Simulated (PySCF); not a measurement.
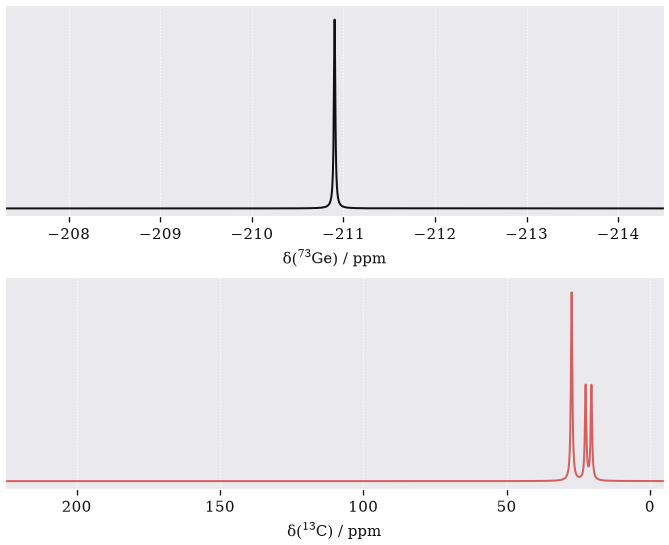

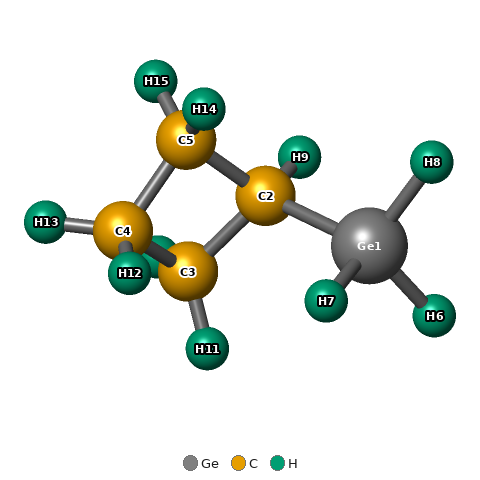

Spectrum and numbered structure of C₄H₁₀Ge, SMILES [GeH3][CH]1CCC1, singlet. GIAO shifts, PBE0/pcSseg-1 (IEF-PCM dichloromethane) with PySCF, at a PBE0-D3(BJ)/def2-SVP geometry (no frequency check), against GeMe₄ for ⁷³Ge and TMS for ¹³C computed at the same level. fully decoupled, line heights follow the number of nuclei, widths are arbitrary (no quadrupolar broadening); values of one conformer, averaged over methyl-type rotors and exact or near symmetry; other conformers aren't averaged in.

**Where does the ⁷³Ge line lie?**

At −210.9 ppm (Ge1).

**Assign the ¹³C signals to the numbered atoms.**

| δ (ppm) | nuclei | atoms |
| --- | --- | --- |
| 27.3 | 2 | C3, C5 |
| 22.4 | 1 | C4 |
| 20.4 | 1 | C2 |

Caveats: relativity, spin-orbit coupling included, is left out, which matters for Ge nuclei and their neighbours.

Timing: the PBE0/pcSseg-1 NMR shielding run behind this (15 atoms in its input) needed 15 s of wall time on one thread of Arm Neoverse V2, with a peak memory of 1 GiB. The host was shared with other jobs, which can slow a run.
